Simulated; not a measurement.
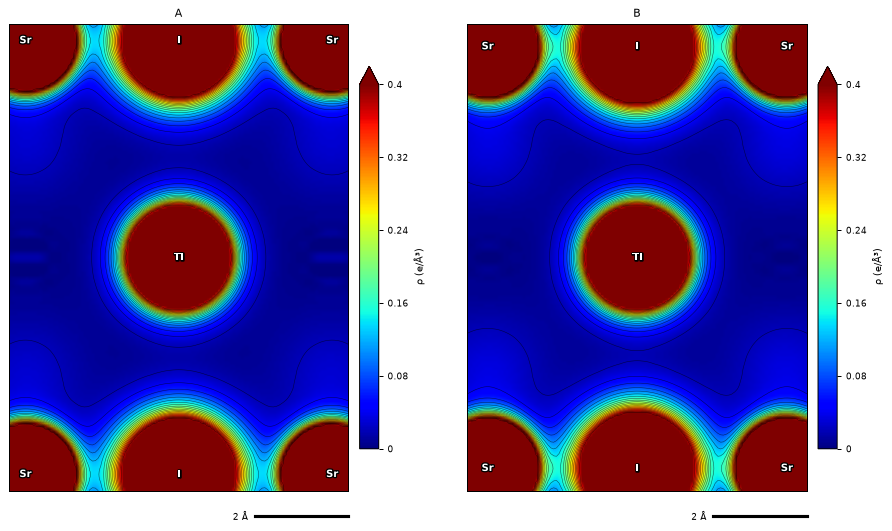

SrTlI3. The valence pseudo-density of two cells that differ in size and shape, on the (011̄) plane of each (indices in the axes of the calculation cell), at one length scale and on one colour scale; one has 51.9 and the other 56.2 Å³ an atom.

All numbers below come from an electronic-structure code, DFT, r2SCAN, plane waves, PAW.

Core electrons are frozen (PAW), and the valence fields are smoothed inside the atomic spheres.

Question: Which panel shows the smaller cell, and what does the compression change?

Answer: Panel B is the smaller cell, by 8 % in volume. From the larger cell to the smaller, one Sr–I contact goes from 3.28 to 3.20 Å, and the density at its midpoint from 0.15 to 0.17 e/Å³; the pressure goes from −1.1 to −0.1 GPa.

Of two timed runs behind this (r2SCAN single point; inputs of 5 atoms), the shorter took 6.3 s of wall time and the longer 9.8 s, on 4 threads of Arm Neoverse V1. The hosts were shared, so the times are rough. The program was a development build.
